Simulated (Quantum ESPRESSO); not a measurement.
# 2H-WTe2, 1 layer: a series in biaxial strain, part 4 of 7

Aim: how the results for 2H-WTe2, 1 layer change with biaxial strain.

Quantum ESPRESSO 7.5; plane-wave DFT, PBE, GBRV ultrasoft pseudopotentials.

So far. Step 3 (Relaxing the ions, -4 %): The relaxation lowers the energy by 19 meV an atom. Step 6 (Bands along a path, -4 %): Along this path the valence top lies at K and the conduction bottom between K and Γ.

## (7) Ground state, -4 %

Level of this step: plane-wave DFT, PBE, PseudoDojo fully relativistic norm-conserving pseudopotentials (Quantum ESPRESSO 7.5).

m0.soc.in reads:

```
&control
  prefix = 'm0.soc'
  outdir = './out'
  pseudo_dir = './pseudo'
  calculation = 'scf'
  tprnfor = .true.
/
&system
  ibrav = 0
  nat = 3
  ntyp = 2
  ecutwfc = 68
  ecutrho = 272
  occupations = 'smearing'
  smearing = 'fd'
  degauss = 0.002
  noncolin = .true.
  lspinorb = .true.
  nbnd = 52
/
&electrons
  conv_thr = 1e-07
  mixing_beta = 0.4
  electron_maxstep = 120
  mixing_mode = 'plain'
/
ATOMIC_SPECIES
  Te  127.6000  Te.dojo-fr-pbe-0.4-standard.upf
  W   183.8400  W.dojo-fr-pbe-0.4-standard.upf
CELL_PARAMETERS angstrom
  3.42456672000000 0.00000000000000 0.00000000000000
  -1.71228336000000 2.96576177664000 0.00000000000000
  0.00000000000000 0.00000000000000 18.98363184400000
ATOMIC_POSITIONS crystal
  Te  0.333333333300 0.666666666700 0.400984918100
  W   0.000000000000 0.000000000000 0.500000000000
  Te  0.333333333300 0.666666666700 0.599015081900
K_POINTS automatic
  6 6 1 0 0 0
```

The run is started by

```sh
> OMP_NUM_THREADS=1 mpirun -n 4 pw.x -nk 2 -in m0.soc.in > m0.soc.out
```

What it wrote:

```text
[banner, memory and clock lines left out]
Program PWSCF v.7.5 starts
[citation notice left out]

[...]
Message from routine setup:
[...]
bravais-lattice index     =            0
     lattice parameter (alat)  =       6.4715  a.u.
     unit-cell volume          =    1301.1213 (a.u.)^3
     number of atoms/cell      =            3
     number of atomic types    =            2
     number of electrons       =        46.00
     number of Kohn-Sham states=           52
     kinetic-energy cutoff     =      68.0000  Ry
     charge density cutoff     =     272.0000  Ry
     scf convergence threshold =      1.0E-07
     mixing beta               =       0.4000
     number of iterations used =            8  plain     mixing
     Exchange-correlation= PBE
                           (   1   4   3   4   0   0   0)
     Non magnetic calculation with spin-orbit

[...]
PseudoPot. # 1 for Te read from file:
     ./pseudo/Te.dojo-fr-pbe-0.4-standard.upf
     Pseudo is Norm-conserving + core correction, Zval = 16.0
     Generated using ONCVPSP code by D. R. Hamann
     Using radial grid of 1324 points, 10 beta functions with:
                l(1) =   0
                l(2) =   0
                l(3) =   1
                l(4) =   1
                l(5) =   1
                l(6) =   1
                l(7) =   2
                l(8) =   2
                l(9) =   2
               l(10) =   2

     PseudoPot. # 2 for W  read from file:
     ./pseudo/W.dojo-fr-pbe-0.4-standard.upf
     Pseudo is Norm-conserving + core correction, Zval = 14.0
     Generated using ONCVPSP code by D. R. Hamann
     Using radial grid of 1396 points, 14 beta functions with:
                l(1) =   0
                l(2) =   0
                l(3) =   1
                l(4) =   1
                l(5) =   1
                l(6) =   1
                l(7) =   2
                l(8) =   2
                l(9) =   2
               l(10) =   2
               l(11) =   3
               l(12) =   3
               l(13) =   3
               l(14) =   3

     atomic species   valence    mass     pseudopotential
     Te               16.00   127.60000     Te( 1.00)
     W                14.00   183.84000     W ( 1.00)

     12 Sym. Ops. (no inversion) found

[...]
number of k points=     7  Fermi-Dirac smearing, width (Ry)=  0.0020
[...]
Dense  grid:    98253 G-vectors     FFT dimensions: (  36,  36, 192)

     Initial potential from superposition of free atoms

     starting charge      45.9990, renormalised to      46.0000

     negative rho (up, down):  6.131E-05 0.000E+00
     Starting wfcs are   56 randomized atomic wfcs

     per-process dynamical memory:   113.6 Mb

     Self-consistent Calculation

     iteration #  1     ecut=    68.00 Ry     beta= 0.40
     Davidson diagonalization with overlap
     ethr =  1.00E-02,  avg # of iterations =  2.0

     Threshold (ethr) on eigenvalues was too large:
     Diagonalizing with lowered threshold

     Davidson diagonalization with overlap
     ethr =  3.92E-04,  avg # of iterations =  2.7

     negative rho (up, down):  3.282E-05 0.000E+00

     total energy              =    -571.15592122 Ry
     estimated scf accuracy    <       0.21472068 Ry

     iteration #  2     ecut=    68.00 Ry     beta= 0.40
[...]
negative rho (up, down):  2.565E-05 0.000E+00

[...]
total energy              =    -571.16858526 Ry
     estimated scf accuracy    <       0.63944072 Ry

     iteration #  3     ecut=    68.00 Ry     beta= 0.40
[...]
negative rho (up, down):  1.235E-06 0.000E+00

[...]
total energy              =    -571.23462917 Ry
     estimated scf accuracy    <       0.00834790 Ry

     iteration #  4     ecut=    68.00 Ry     beta= 0.40
[...]
negative rho (up, down):  2.093E-06 0.000E+00

[...]
total energy              =    -571.23901070 Ry
     estimated scf accuracy    <       0.02258027 Ry

     iteration #  5     ecut=    68.00 Ry     beta= 0.40
[...]
negative rho (up, down):  5.652E-07 0.000E+00

[...]
total energy              =    -571.23780960 Ry
     estimated scf accuracy    <       0.00701011 Ry

     iteration #  6     ecut=    68.00 Ry     beta= 0.40
[...]
negative rho (up, down):  9.982E-08 0.000E+00

[...]
total energy              =    -571.23876777 Ry
     estimated scf accuracy    <       0.00003809 Ry

     iteration #  7     ecut=    68.00 Ry     beta= 0.40
[...]
total energy              =    -571.23878240 Ry
     estimated scf accuracy    <       0.00031873 Ry

     iteration #  8     ecut=    68.00 Ry     beta= 0.40
[...]
total energy              =    -571.23880280 Ry
     estimated scf accuracy    <       0.00001350 Ry

     iteration #  9     ecut=    68.00 Ry     beta= 0.40
[...]
total energy              =    -571.23880560 Ry
     estimated scf accuracy    <       0.00000195 Ry

     iteration # 10     ecut=    68.00 Ry     beta= 0.40
[...]
End of self-consistent calculation

          k = 0.0000 0.0000 0.0000 ( 12377 PWs)   bands (ev):

   -71.3357 -71.3357 -42.7467 -42.7467 -35.2187 -35.2187 -35.2132 -35.2132
   -35.1693 -35.1693 -35.1682 -35.1682 -33.7680 -33.7680 -33.7615 -33.7615
   -33.7436 -33.7436 -33.7172 -33.7172 -33.7069 -33.7069 -33.7057 -33.7057
   -33.0144 -33.0144 -32.8676 -32.8676 -11.0340 -11.0340  -9.9823  -9.9823
    -3.6164  -3.6164  -0.2845  -0.2845   0.6661   0.6661   0.9581   0.9581
     1.1233   1.1233   1.8158   1.8158   1.9941   1.9941   5.3833   5.3833
     5.6869   5.6869   6.1123   6.1124

          k = 0.0000 0.1925 0.0000 ( 12351 PWs)   bands (ev):

   -71.3343 -71.3343 -42.7534 -42.7534 -35.2153 -35.2153 -35.2123 -35.2123
   -35.1720 -35.1720 -35.1676 -35.1676 -33.7678 -33.7678 -33.7570 -33.7570
   -33.7433 -33.7433 -33.7213 -33.7213 -33.7062 -33.7062 -33.7031 -33.7031
   -33.0085 -33.0085 -32.8967 -32.8967 -10.5890 -10.5890  -9.6715  -9.6715
    -3.1123  -3.1123  -0.5946  -0.5946  -0.2075  -0.2075   0.9022   0.9022
     1.0907   1.0907   1.4553   1.4553   1.6093   1.6093   4.2822   4.2822
     4.8022   4.8022   5.2708   5.2708

[...]
the Fermi energy is     3.0106 ev

!    total energy              =    -571.23880581 Ry
     estimated scf accuracy    <       0.00000003 Ry
     smearing contrib. (-TS)   =      -0.00000000 Ry
     internal energy E=F+TS    =    -571.23880581 Ry

     The total energy is F=E-TS. E is the sum of the following terms:
     one-electron contribution =   -2325.03532778 Ry
     hartree contribution      =    1164.12292910 Ry
     xc contribution           =    -131.81005875 Ry
     ewald contribution        =     721.48365162 Ry

     convergence has been achieved in  10 iterations

     Forces acting on atoms (cartesian axes, Ry/au):

     atom    1 type  1   force =     0.00000000    0.00000000    0.00121827
     atom    2 type  2   force =     0.00000000    0.00000000    0.00000000
     atom    3 type  1   force =     0.00000000    0.00000000   -0.00121827

     Total force =     0.001723     Total SCF correction =     0.001099
     SCF correction compared to forces is large: reduce conv_thr to get better values

[...]
```

Elapsed: 68 s, on 4 MPI ranks of Arm Neoverse V1, shared host; peak memory 0.84 GiB; 4.5 min of CPU time.

Numbers from this step:

```
free energy                          : -7772.0999 eV
Fermi energy                         : 3.011 eV
valence top, on the run's zero       : 2.562 eV
conduction bottom, on the run's zero : 3.493 eV
gap by band count                    : 0.9306 eV
```

## (8) Band structure, -4 %

m0.soc.bands.in reads:

```
&control
  prefix = 'm0.soc.bands'
  outdir = './out'
  pseudo_dir = './pseudo'
  calculation = 'bands'
/
&system
  ibrav = 0
  nat = 3
  ntyp = 2
  ecutwfc = 68
  ecutrho = 272
  occupations = 'smearing'
  smearing = 'fd'
  degauss = 0.002
  noncolin = .true.
  lspinorb = .true.
  nbnd = 52
/
&electrons
  conv_thr = 1e-07
  mixing_beta = 0.4
  electron_maxstep = 120
  mixing_mode = 'plain'
/
ATOMIC_SPECIES
  Te  127.6000  Te.dojo-fr-pbe-0.4-standard.upf
  W   183.8400  W.dojo-fr-pbe-0.4-standard.upf
CELL_PARAMETERS angstrom
  3.42456672000000 0.00000000000000 0.00000000000000
  -1.71228336000000 2.96576177664000 0.00000000000000
  0.00000000000000 0.00000000000000 18.98363184400000
ATOMIC_POSITIONS crystal
  Te  0.333333333300 0.666666666700 0.400984918100
  W   0.000000000000 0.000000000000 0.500000000000
  Te  0.333333333300 0.666666666700 0.599015081900
K_POINTS crystal_b
4
  0.0000000000 0.0000000000 0.0000000000 10
  0.5000000000 0.0000000000 0.0000000000 10
  0.3333333333 0.3333333333 0.0000000000 10
  0.0000000000 0.0000000000 0.0000000000 1
```

The run is started by

```sh
> cp -r out/m0.soc.save out/m0.soc.bands.save
> cp out/m0.soc.xml out/m0.soc.bands.xml
> OMP_NUM_THREADS=1 mpirun -n 4 pw.x -nk 4 -in m0.soc.bands.in > m0.soc.bands.out
```

What it wrote:

```text
[banner, memory and clock lines left out]
Program PWSCF v.7.5 starts
[citation notice left out]

[...]
Message from routine setup:
[...]
bravais-lattice index     =            0
     lattice parameter (alat)  =       6.4715  a.u.
     unit-cell volume          =    1301.1213 (a.u.)^3
     number of atoms/cell      =            3
     number of atomic types    =            2
     number of electrons       =        46.00
     number of Kohn-Sham states=           52
     kinetic-energy cutoff     =      68.0000  Ry
     charge density cutoff     =     272.0000  Ry
     Exchange-correlation= PBE
                           (   1   4   3   4   0   0   0)
     Non magnetic calculation with spin-orbit

[...]
PseudoPot. # 1 for Te read from file:
     ./pseudo/Te.dojo-fr-pbe-0.4-standard.upf
     Pseudo is Norm-conserving + core correction, Zval = 16.0
     Generated using ONCVPSP code by D. R. Hamann
     Using radial grid of 1324 points, 10 beta functions with:
                l(1) =   0
                l(2) =   0
                l(3) =   1
                l(4) =   1
                l(5) =   1
                l(6) =   1
                l(7) =   2
                l(8) =   2
                l(9) =   2
               l(10) =   2

     PseudoPot. # 2 for W  read from file:
     ./pseudo/W.dojo-fr-pbe-0.4-standard.upf
     Pseudo is Norm-conserving + core correction, Zval = 14.0
     Generated using ONCVPSP code by D. R. Hamann
     Using radial grid of 1396 points, 14 beta functions with:
                l(1) =   0
                l(2) =   0
                l(3) =   1
                l(4) =   1
                l(5) =   1
                l(6) =   1
                l(7) =   2
                l(8) =   2
                l(9) =   2
               l(10) =   2
               l(11) =   3
               l(12) =   3
               l(13) =   3
               l(14) =   3

     atomic species   valence    mass     pseudopotential
     Te               16.00   127.60000     Te( 1.00)
     W                14.00   183.84000     W ( 1.00)

     12 Sym. Ops. (no inversion) found

[...]
number of k points=    31  Fermi-Dirac smearing, width (Ry)=  0.0020
[...]
Dense  grid:    98253 G-vectors     FFT dimensions: (  36,  36, 192)

     The potential is recalculated from file :
     ./out/m0.soc.bands.save/charge-density

     Starting wfcs are   56 randomized atomic wfcs

     Band Structure Calculation
     Davidson diagonalization with overlap
     c_bands:  2 eigenvalues not converged

     ethr =  2.17E-10,  avg # of iterations = 45.7

     End of band structure calculation

          k = 0.0000 0.0000 0.0000 ( 12377 PWs)   bands (ev):

   -71.3317 -71.3317 -42.7428 -42.7428 -35.2180 -35.2180 -35.2126 -35.2126
   -35.1687 -35.1687 -35.1676 -35.1676 -33.7673 -33.7673 -33.7609 -33.7609
   -33.7429 -33.7429 -33.7166 -33.7166 -33.7063 -33.7063 -33.7051 -33.7051
   -33.0107 -33.0107 -32.8640 -32.8640 -11.0326 -11.0326  -9.9813  -9.9813
    -3.6149  -3.6149  -0.2837  -0.2837   0.6690   0.6690   0.9607   0.9607
     1.1258   1.1258   1.8182   1.8182   1.9967   1.9967   5.3848   5.3848
     5.6882   5.6882   6.0972   6.1102

          k = 0.0500 0.0289 0.0000 ( 12389 PWs)   bands (ev):

   -71.3316 -71.3316 -42.7435 -42.7435 -35.2177 -35.2177 -35.2125 -35.2125
   -35.1692 -35.1692 -35.1674 -35.1674 -33.7673 -33.7673 -33.7603 -33.7603
   -33.7428 -33.7428 -33.7171 -33.7171 -33.7063 -33.7063 -33.7048 -33.7048
   -33.0100 -33.0100 -32.8670 -32.8670 -10.9916 -10.9916  -9.9526  -9.9526
    -3.5673  -3.5673  -0.3090  -0.3090   0.6232   0.6232   0.9230   0.9230
     1.1322   1.1322   1.7904   1.7904   1.9459   1.9459   5.3266   5.3266
     5.4996   5.4996   5.9596   5.9596

[...]
```

Elapsed: 2.9 min, on 4 MPI ranks; peak memory 0.89 GiB; 12 min of CPU time.

Read from the output:

```
valence top, on the run's zero       : 2.565 eV
conduction bottom, on the run's zero : 3.363 eV
gap by band count                    : 0.7977 eV
```

Band numbers count within the set of bands kept for display. The electronic bands at the labelled points (eV, zero at the highest filled level of the SCF mesh; v1 is the highest filled band, c1 the lowest empty one):

```tsv
point	v4	v3	v2	v1	c1	c2	c3	c4
Γ	-0.74	-0.74	-0.57	-0.57	2.82	2.82	3.13	3.13
M	-1.32	-1.32	-0.37	-0.37	1.76	1.76	1.95	1.95
K	-2.43	-2.34	-0.43	0.00	1.13	1.31	1.56	1.70
Γ	-0.74	-0.74	-0.57	-0.57	2.82	2.82	3.13	3.13
```

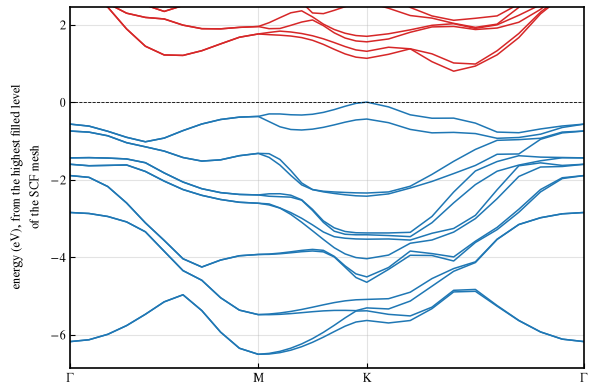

Electronic bands along the path; lines of filled and empty bands in two colours.

Along this path the valence top lies at K and the conduction bottom between K and Γ.

(Continued in part 5 of 7.)

[Logs are printed without paths, hosts, clocks, repeated set-up lines and the standing remarks that a program may print on its own settings, such as how far it seeks lower states.]

[Hosts, paths, dates, database ids (printed as entryN), source tags and the programs' standing remarks are cut or masked in the printed files.]

[Maps of the electrostatic potential energy from the unnamed code leave out the sawtooth potential of an applied field or a dipole correction, so their vacuum need not be flat; planar profiles and work functions include it.]
